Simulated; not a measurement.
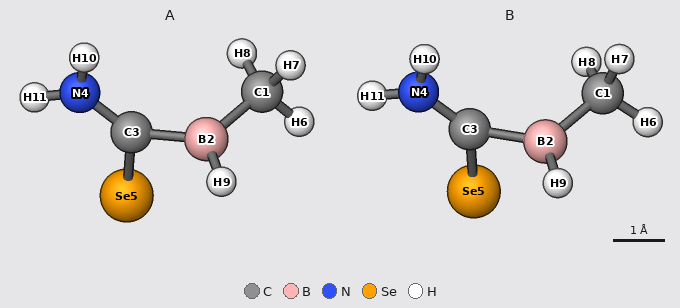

Two geometries of C₂H₆BNSe, drawn at one scale. One is the start of a relaxation, the other its converged end. The picture is a ball-and-stick view, seen at a tilt.

All numbers below come from RKS PBE0-D4/def2-TZVP. Set-up: force threshold 0.005 eV/Å; at most 150 steps.

**Which one is relaxed?**

Structure B is the relaxed one. The start comes from GFN2-xTB. Over 9 accepted moves (10 points after the start) the energy falls by 0.096 eV. The largest force component goes from 0.89 to 0.00097 eV/Å. The line search rejected the trial step at point 9 of the run, counted from 0. The largest move after the best rigid fit is that of H8, 0.28 Å. By element the largest moves are H 0.28 Å, Se 0.16 Å, B 0.14 Å, N 0.07 Å, C 0.07 Å. Near-neighbour distances that change, for instance: B2–H9 1.170 → 1.200 Å, C3–N4 1.323 → 1.308 Å, C1–H7 1.090 → 1.098 Å. Bond angles that change, for instance: B2–C3–Se5 100.7° → 89.4°, N4–C3–Se5 123.2° → 130.1°, B2–C3–N4 136.0° → 140.4°.

Time and hardware: the PBE0-D4/def2-TZVP relaxation behind this (11 atoms in its input) took 39 s (wall time) on 4 threads of Arm Neoverse V2. The command was `dft run in.yaml --threads 4 --pin off --events-out ev --progress --plain --max-ram 10444MiB`. The host was shared with other jobs. The program was a development build.
